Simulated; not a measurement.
## Geometry relaxation, with input and output: CH6AlN (part 2 of 2)

The same run, continued: CH6AlN; RKS BHLYP-D4/def2-mTZVP. The input holds or restrains some coordinates. It belongs to a series of runs on one base structure; here: pulled along the bonds that form and break, towards end B.

Geometry of the input (Å):
```
Al 0.0000  0.0000  0.0000
H  1.0219  0.0000  1.4330
C  2.1347  0.0000  0.3896
H  2.4643  -1.0462  0.2194
H  1.9982  0.5080  -0.5878
H  2.9043  0.5381  0.9814
N  -1.6627  0.0000  -0.9600
H  -2.3316  -0.8164  -0.8614
H  -1.9118  0.8164  -1.5886
```

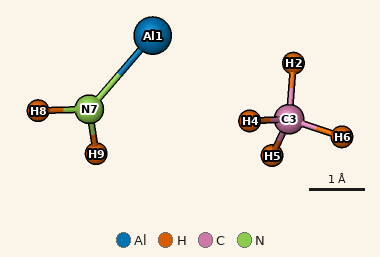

*The geometry at step 15 of the log (ball-and-stick view, seen at a tilt; atoms are numbered from 1 in the order of the input).*

### Trajectory as extended XYZ, continued
```
9
Properties=species:S:1:pos:R:3:forces:R:3 step=6 energy=-9220.92826
Al   -0.7052   -0.0155    0.0237   -0.3060  -0.0871   0.1982
H     1.6977    0.0289    1.4227    0.4618  -0.0023  -0.6110
C     2.4435    0.0086    0.6151   -0.4158  -0.1163   0.7384
H     2.6086   -1.0273    0.3279    0.3461   0.1936   0.2430
H     2.0507    0.5107   -0.2500   -0.0511   0.2858  -0.0633
H     3.3161    0.5339    0.9744    0.3722  -0.3022  -0.1851
N    -1.9761   -0.0477   -1.2320    1.2336  -0.1155   0.9825
H    -2.6512   -0.7820   -1.1121   -0.6758   0.4946  -0.8241
H    -2.1667    0.7903   -1.7439   -0.9651  -0.3505  -0.4787
9
Properties=species:S:1:pos:R:3:forces:R:3 step=7 energy=-9221.14634
Al   -0.7301    0.0063    0.1388   -0.7324  -0.0414  -0.1416
H     1.7211    0.1030    1.4355    0.4569  -0.0271  -0.4204
C     2.4366    0.0279    0.6111   -0.0186   0.0379   0.5940
H     2.4662   -0.9979    0.2624    0.1079   0.0468   0.0880
H     2.1073    0.6575   -0.2001    0.0337   0.1336  -0.0348
H     3.4097    0.3580    0.9564    0.0674  -0.1457  -0.1247
N    -1.9886   -0.0432   -1.1578    0.4191  -0.0324   0.4852
H    -2.6408   -0.8172   -1.2076   -0.0112   0.4942  -0.4128
H    -2.1642    0.7055   -1.8131   -0.3229  -0.4659  -0.0330
9
Properties=species:S:1:pos:R:3:forces:R:3 step=8 energy=-9221.20137
Al   -0.7680   -0.0843    0.2598   -0.5361  -0.0462   0.1015
H     1.7210    0.2355    1.4286    0.4865  -0.0861  -0.3146
C     2.4002    0.0571    0.5924    0.1534   0.1118   0.3878
H     2.2716   -0.9576    0.2392   -0.0123   0.0169   0.0236
H     2.1677    0.7492   -0.2055    0.0018   0.0165  -0.0273
H     3.4303    0.2046    0.8978   -0.0249  -0.0122   0.0077
N    -1.9376   -0.0647   -1.0968    0.0652   0.1329  -0.0897
H    -2.5731   -0.8017   -1.3214   -0.2259  -0.4261   0.0162
H    -2.0948    0.6619   -1.7685    0.0922   0.2924  -0.1053
9
Properties=species:S:1:pos:R:3:forces:R:3 step=9 energy=-9221.21730
Al   -0.8004   -0.0844    0.3378   -0.6300  -0.0445  -0.0067
H     1.7192    0.2462    1.4291    0.4660  -0.0754  -0.3185
C     2.3742    0.0591    0.5758    0.1252   0.1190   0.3954
H     2.2209   -0.9536    0.2288   -0.0027  -0.0066   0.0013
H     2.1335    0.7547   -0.2168    0.0018   0.0118  -0.0254
H     3.4125    0.1900    0.8580   -0.0097  -0.0052   0.0016
N    -1.8981   -0.0673   -1.0880    0.0293  -0.0257  -0.0079
H    -2.5195   -0.8155   -1.3424   -0.0361  -0.1337   0.0243
H    -2.0251    0.6707   -1.7566    0.0560   0.1603  -0.0641
9
Properties=species:S:1:pos:R:3:forces:R:3 step=10 energy=-9221.24383
Al   -0.8839   -0.0933    0.5150   -0.7800  -0.0492  -0.4059
H     1.7122    0.2732    1.4288    0.4378  -0.0882  -0.3737
C     2.3091    0.0621    0.5375    0.2011   0.0913   0.4016
H     2.1161   -0.9533    0.2127    0.0091   0.0669   0.0117
H     2.0425    0.7557   -0.2498   -0.0113  -0.0173  -0.0085
H     3.3679    0.1722    0.7606   -0.1463  -0.0157  -0.0249
N    -1.7802   -0.0833   -1.0740    0.0186  -0.1016   0.2905
H    -2.3966   -0.8220   -1.3897    0.1901   0.1215   0.0876
H    -1.8698    0.6885   -1.7154    0.0810  -0.0076   0.0216
9
Properties=species:S:1:pos:R:3:forces:R:3 step=11 energy=-9221.25603
Al   -0.9087   -0.0949    0.5611   -0.6957  -0.0506  -0.2833
H     1.7009    0.2689    1.4260    0.4170  -0.0818  -0.3775
C     2.2802    0.0625    0.5222    0.1781   0.0821   0.3943
H     2.0863   -0.9531    0.1992    0.0055   0.0597   0.0082
H     1.9955    0.7558   -0.2590   -0.0101  -0.0131  -0.0086
H     3.3415    0.1767    0.7262   -0.1161  -0.0098  -0.0225
N    -1.7427   -0.0817   -1.0533    0.0192  -0.1049   0.2486
H    -2.3522   -0.8152   -1.3888    0.1396   0.0843   0.0655
H    -1.7835    0.6810   -1.7079    0.0625   0.0341  -0.0248
9
Properties=species:S:1:pos:R:3:forces:R:3 step=12 energy=-9221.26885
Al   -0.9498   -0.1131    0.6411   -0.5804  -0.0370  -0.0171
H     1.6777    0.2601    1.4194    0.3890  -0.0737  -0.4280
C     2.2264    0.0645    0.4932    0.0775   0.1470   0.4071
H     2.0335   -0.9486    0.1707   -0.0147  -0.0361  -0.0087
H     1.9114    0.7571   -0.2771   -0.0148  -0.0017   0.0145
H     3.2884    0.1878    0.6651    0.0130   0.0051  -0.0109
N    -1.7053   -0.0638   -0.9955    0.1490   0.3114  -0.4155
H    -2.2726   -0.8024   -1.3848    0.0378   0.0729   0.0476
H    -1.5923    0.6582   -1.7064   -0.0566  -0.3879   0.4111
9
Properties=species:S:1:pos:R:3:forces:R:3 step=13 energy=-9221.24712 accepted=F
Al   -0.9910   -0.1111    0.7137   -0.4765  -0.0774  -0.1672
H     1.6567    0.2630    1.4126    0.3611  -0.0732  -0.4108
C     2.1779    0.0663    0.4708    0.0945   0.1313   0.3817
H     1.9785   -0.9478    0.1537   -0.0259  -0.0033  -0.0175
H     1.8429    0.7598   -0.2904   -0.0191  -0.0252   0.0067
H     3.2448    0.1899    0.6141   -0.0215   0.0073   0.0001
N    -1.5241   -0.1290   -1.0183   -0.7964   0.3719  -0.7109
H    -2.2588   -0.7613   -1.3627    0.7051   0.4001   0.3170
H    -1.5096    0.6700   -1.6679    0.1788  -0.7315   0.6009
9
Properties=species:S:1:pos:R:3:forces:R:3 step=14 energy=-9221.28529
Al   -0.9847   -0.1029    0.7043   -0.5426  -0.0351  -0.0463
H     1.6638    0.2559    1.4142    0.3632  -0.0689  -0.4303
C     2.1858    0.0643    0.4717    0.0811   0.1326   0.4038
H     1.9810   -0.9462    0.1478   -0.0126  -0.0225  -0.0121
H     1.8537    0.7632   -0.2855   -0.0163  -0.0064   0.0121
H     3.2524    0.1832    0.6179    0.0008   0.0021  -0.0120
N    -1.6325   -0.0705   -0.9792    0.1021   0.2598  -0.3216
H    -2.2039   -0.7989   -1.3824    0.0579   0.0710   0.0545
H    -1.4984    0.6517   -1.6832   -0.0336  -0.3326   0.3519
9
Properties=species:S:1:pos:R:3:forces:R:3 step=15 energy=-9221.30089
Al   -1.0162   -0.0991    0.7546   -0.4748  -0.0376   0.0192
H     1.6462    0.2550    1.4049    0.3368  -0.0678  -0.4121
C     2.1459    0.0645    0.4506    0.1018   0.1071   0.3853
H     1.9320   -0.9454    0.1281   -0.0084   0.0066  -0.0092
H     1.7983    0.7663   -0.2966   -0.0148  -0.0096   0.0022
H     3.2161    0.1813    0.5746   -0.0263  -0.0006  -0.0128
N    -1.5605   -0.0756   -0.9616    0.0025   0.0226  -0.0816
H    -2.1404   -0.7890   -1.3766    0.0437   0.0292   0.0374
H    -1.4041    0.6419   -1.6524    0.0395  -0.0498   0.0715
9
Properties=species:S:1:pos:R:3:forces:R:3 step=16 energy=-9221.31442
Al   -1.0581   -0.1042    0.8296   -0.4919  -0.0150  -0.2028
H     1.6266    0.2576    1.3931    0.3193  -0.0727  -0.4424
C     2.0959    0.0649    0.4226    0.1066   0.1102   0.3879
H     1.8708   -0.9450    0.1069   -0.0047   0.0226  -0.0035
H     1.7267    0.7662   -0.3151   -0.0053  -0.0217   0.0189
H     3.1703    0.1803    0.5160   -0.0618  -0.0027  -0.0132
N    -1.5061   -0.0625   -0.9252    0.0882  -0.0314   0.0322
H    -2.0439   -0.7850   -1.3815    0.0317   0.0615   0.0840
H    -1.2648    0.6277   -1.6207    0.0180  -0.0508   0.1389
9
Properties=species:S:1:pos:R:3:forces:R:3 step=17 energy=-9221.32548
Al   -1.1058   -0.1332    0.8963   -0.3522  -0.0283  -0.1772
H     1.5915    0.2662    1.3734    0.2903  -0.0712  -0.4442
C     2.0318    0.0705    0.3891    0.1044   0.1087   0.3683
H     1.8027   -0.9418    0.0842   -0.0056   0.0370  -0.0033
H     1.6366    0.7652   -0.3415    0.0061  -0.0335   0.0324
H     3.1079    0.1924    0.4518   -0.0796   0.0006  -0.0021
N    -1.3619   -0.0948   -0.8943   -0.3266  -0.0841  -0.2949
H    -2.0111   -0.7270   -1.3622    0.3476   0.2963   0.2563
H    -1.0745    0.6024   -1.5711    0.0155  -0.2255   0.2647
9
Properties=species:S:1:pos:R:3:forces:R:3 step=18 energy=-9221.34460
Al   -1.1219   -0.1642    0.9203   -0.3408  -0.0444   0.0081
H     1.5719    0.2732    1.3579    0.2662  -0.0778  -0.4074
C     1.9995    0.0811    0.3682    0.0231   0.1422   0.3779
H     1.7498   -0.9213    0.0525    0.0264  -0.0251   0.0008
H     1.6010    0.7881   -0.3471    0.0225   0.0198  -0.0009
H     3.0753    0.1930    0.4227   -0.0290  -0.0122  -0.0218
N    -1.3403   -0.1045   -0.8658   -0.0096   0.0488  -0.0721
H    -2.0193   -0.6656   -1.3592    0.0764   0.0824   0.0320
H    -0.8985    0.5201   -1.5239   -0.0352  -0.1337   0.0834
9
Properties=species:S:1:pos:R:3:forces:R:3 step=19 energy=-9221.34733
Al   -1.1448   -0.1860    0.9506   -0.3247  -0.0290   0.0334
H     1.5531    0.2625    1.3495    0.2435  -0.0595  -0.4268
C     1.9660    0.0917    0.3494    0.0611   0.1102   0.3654
H     1.7196   -0.9062    0.0171   -0.0066  -0.0102  -0.0044
H     1.5632    0.8151   -0.3473    0.0039   0.0079   0.0218
H     3.0419    0.2022    0.3920   -0.0057   0.0032  -0.0025
N    -1.3191   -0.0974   -0.8378    0.3123   0.2107  -0.5286
H    -2.0306   -0.6044   -1.3516    0.2205   0.2260   0.0806
H    -0.7320    0.4224   -1.4963   -0.5043  -0.4592   0.4611
9
Properties=species:S:1:pos:R:3:forces:R:3 step=20 energy=-9221.36934
Al   -1.1581   -0.2042    0.9754   -0.3184  -0.0468   0.0598
H     1.5395    0.2597    1.3412    0.2161  -0.0511  -0.4111
C     1.9395    0.1119    0.3328    0.1026   0.1004   0.3556
H     1.6547   -0.8627   -0.0381   -0.0015   0.0112  -0.0046
H     1.5666    0.8824   -0.3292   -0.0152  -0.0022   0.0203
H     3.0194    0.1792    0.3756   -0.0223  -0.0096  -0.0046
N    -1.2785   -0.1394   -0.8170    0.0343   0.0188  -0.2200
H    -2.0527   -0.4938   -1.3589    0.0415   0.0443   0.1209
H    -0.6130    0.2667   -1.4563   -0.0371  -0.0651   0.0836
9
Properties=species:S:1:pos:R:3:forces:R:3 step=21 energy=-9221.38076
Al   -1.1703   -0.1948    0.9854   -0.2819  -0.0322  -0.0057
H     1.5367    0.2208    1.3464    0.2163  -0.0295  -0.4155
C     1.9214    0.1257    0.3253    0.0700   0.0538   0.3704
H     1.6404   -0.8341   -0.0855   -0.0108   0.0085  -0.0049
H     1.5292    0.9241   -0.2904   -0.0042   0.0002   0.0143
H     3.0009    0.1975    0.3534   -0.0068   0.0079  -0.0015
N    -1.2472   -0.1564   -0.8135   -0.0020  -0.0059   0.0284
H    -2.0788   -0.3752   -1.3393    0.0390   0.0278   0.0208
H    -0.5150    0.0924   -1.4562   -0.0196  -0.0306  -0.0063
9
Properties=species:S:1:pos:R:3:forces:R:3 step=22 energy=-9221.36922 accepted=F
Al   -1.1755   -0.1896    0.9916   -0.2521  -0.0112  -0.0371
H     1.5390    0.1813    1.3534    0.2520  -0.0269  -0.4639
C     1.9124    0.1357    0.3226   -0.0286   0.1204   0.3936
H     1.6343   -0.8090   -0.1261    0.0301   0.0233   0.0082
H     1.4965    0.9577   -0.2473    0.0125  -0.0564   0.0248
H     2.9903    0.2266    0.3364   -0.0017  -0.0312   0.0065
N    -1.2317   -0.1541   -0.8095    0.4096  -0.0274  -0.6183
H    -2.1007   -0.2587   -1.3255    0.4032   0.0654   0.1127
H    -0.4472   -0.0900   -1.4699   -0.8250  -0.0559   0.5734
9
Properties=species:S:1:pos:R:3:forces:R:3 step=23 energy=-9221.37344 accepted=F
Al   -1.1746   -0.1752    0.9860   -0.2470  -0.0651   0.0703
H     1.5382    0.1981    1.3502    0.2364  -0.0296  -0.4043
C     1.9170    0.1319    0.3244   -0.0062   0.0854   0.3748
H     1.6304   -0.8155   -0.1110    0.0247   0.0013  -0.0036
H     1.5124    0.9467   -0.2612    0.0087  -0.0041  -0.0005
H     2.9957    0.2113    0.3439   -0.0029  -0.0215   0.0003
N    -1.2182   -0.2231   -0.8106   -0.4745   0.1521  -0.3758
H    -2.0930   -0.2817   -1.3304    0.4179  -0.0413   0.2910
H    -0.4905    0.0074   -1.4656    0.0429  -0.0772   0.0479
9
Properties=species:S:1:pos:R:3:forces:R:3 step=24 energy=-9221.38244
Al   -1.1714   -0.1914    0.9844   -0.2722  -0.0287   0.0610
H     1.5371    0.2103    1.3478    0.2229  -0.0289  -0.4088
C     1.9198    0.1283    0.3249    0.0416   0.0642   0.3725
H     1.6368   -0.8260   -0.0972    0.0028   0.0013  -0.0045
H     1.5229    0.9341   -0.2778   -0.0016   0.0033   0.0058
H     2.9989    0.2026    0.3500   -0.0026  -0.0020  -0.0014
N    -1.2428   -0.1577   -0.8114    0.0381  -0.0004  -0.0684
H    -2.0821   -0.3483   -1.3347    0.0028   0.0170   0.0117
H    -0.5018    0.0480   -1.4603   -0.0319  -0.0258   0.0320
```

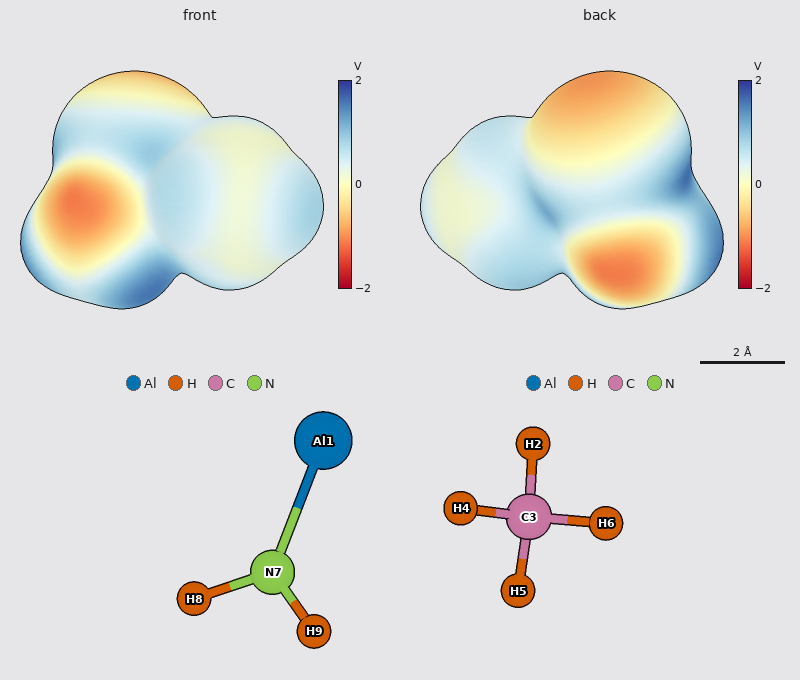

*The molecular electrostatic potential painted on the density surface at 0.002 e/bohr³, seen at a tilt and from behind; the colour scale runs from red (negative) to blue (positive). The bare structure is drawn below in the same view.*

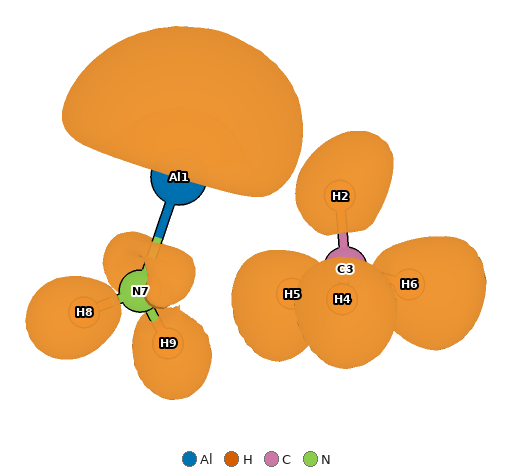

*Isosurface of the electron localisation function at 0.85 (orange), seen at a tilt. Core shells and regions of very low density are left out.*

Values along some short contacts: C3···Al1 (3.18 Å): the ELF is only about 0.05 between them. Al–N (1.80 Å): the ELF peaks at about 0.95 in the valence shell of N, 0.6 Å from its nucleus, and is about 0.50 at the midpoint.

### Results in brief

```tsv
quantity	value
outcome	converged under the restraints of the input
total energy	−9221.3826 eV
mean-field energy	−9221.1977 eV
largest force (length of the vector) at the end, held atoms and coordinates included	0.466 eV/Å
hardware	2 threads of Arm Neoverse N1, 24 GiB of memory available, shared host
wall time	53 s (CPU time 1.7 min)
peak memory	0.16 GiB
```
